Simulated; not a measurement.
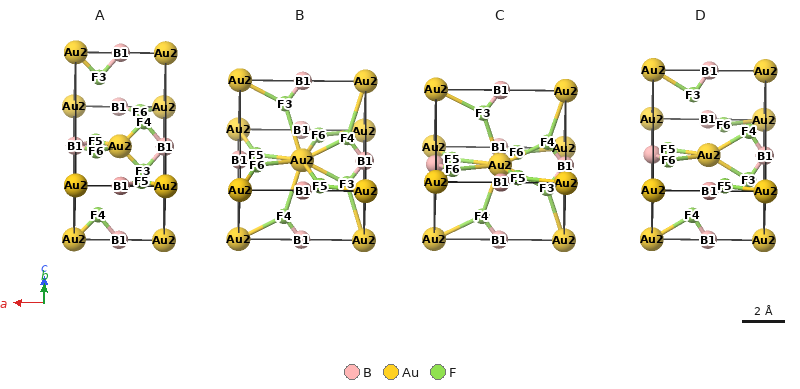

4 geometries from one relaxation of a crystal of BAuF4 (built on the BPS4-23 type type), in shuffled order. The picture is a ball-and-stick view of the conventional cell (2 times the calculation's cell), seen from a free direction. Lengths and directions refer to the drawn axes.

All numbers below come from DFT, PBEsol, plane waves, PAW. Set-up: plane-wave cutoff 420 eV; k-point mesh 6 × 6 × 6; occupations fermi dirac; smearing width 0.03 eV; no spin polarisation; cell and atoms relaxed; force threshold 0.01 eV/Å; at most 120 steps.

**Put them in the order of the run, from the start to the converged end.**

A, D, B, C. They are steps 0, 6, 22, 68, at +3606 meV per atom, +187 meV per atom, +5.1 meV per atom relative to the last. The largest moves relative to the cell, 0.68 Å, are those of F3, F4, F5 and F6. F6 goes along [3 −1 −1]. B and Au stay in place. The volume changes by +6.1 %, with a 4.313 → 6.224 Å (+44.3 %), b 4.771 → 5.055 Å (+6.0 %), c 7.595 → 5.269 Å (−30.6 %). Among the contacts that change: B1–Au2 2.157 → 3.112 Å, Au2–F3 1.675 → 2.546 Å, Au2–F3 (another image) 3.463 → 2.649 Å, B1–F3 1.589 → 1.409 Å. Among the angles between lasting bonds that change: F3–B1–F4 100.7° → 107.5°, F3–B1–F6 115.7° → 110.5°. The space group stays I222 (No. 23). After 48 accepted moves (68 points after the start) the energy has fallen by 3606 meV per atom. Largest force component: 18 eV/Å at the start, 0.0012 eV/Å at the end. Pressure: 99.57 GPa at the start and 0.00 GPa at the end. The line search rejected the trial steps at points 41, 47 of the run. The SCF was repeated 18 times at an unchanged geometry on a basis and grid sized afresh for the cell, which shifted the energy by 99.3 meV per atom at most. The run took 4.8 min on 2 threads of Arm Neoverse V2, on a shared host, peak memory 0.41 GiB.
